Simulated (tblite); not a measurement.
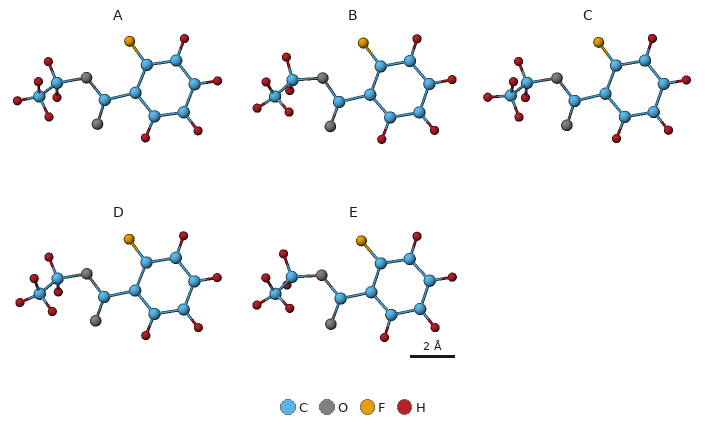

5 geometries from one relaxation of C9H9FO2, in shuffled order. Style: ball-and-stick. Shown face on.

Computed with tblite 0.8.0, GFN2-xTB geometry optimisation, gas phase. 

Q: Order the frames from highest to lowest energy.

A: E, B, D, A, C. They are steps 0, 13, 26, 45, 92, at +0.704 eV, +0.124 eV, +0.050 eV, +0.016 eV relative to the last. An H atom moves most after the best rigid fit: 0.65 Å. By element the largest moves are H 0.65 Å, O 0.32 Å, C 0.16 Å, F 0.13 Å. Some distances before and after: C–O 1.263 → 1.208 Å, C–O 1.381 → 1.330 Å, C–H 1.133 → 1.092 Å, C–O 1.393 → 1.426 Å. Among the angles between lasting bonds that change: C–O–C 126.0° → 117.1°, H–C–H 114.4° → 108.9°, O–C–O 119.3° → 124.2°. Groups turn about C–C by about 45°, C–O by about 25°. Over 92 geometry steps the energy falls by 0.704 eV.

Time and hardware: the GFN2-xTB geometry optimisation behind this (21 atoms in its input) needed 0.79 s of wall time on 2 threads of AMD EPYC 9R14, with a peak memory of 0.18 GiB. The host was shared with other jobs.
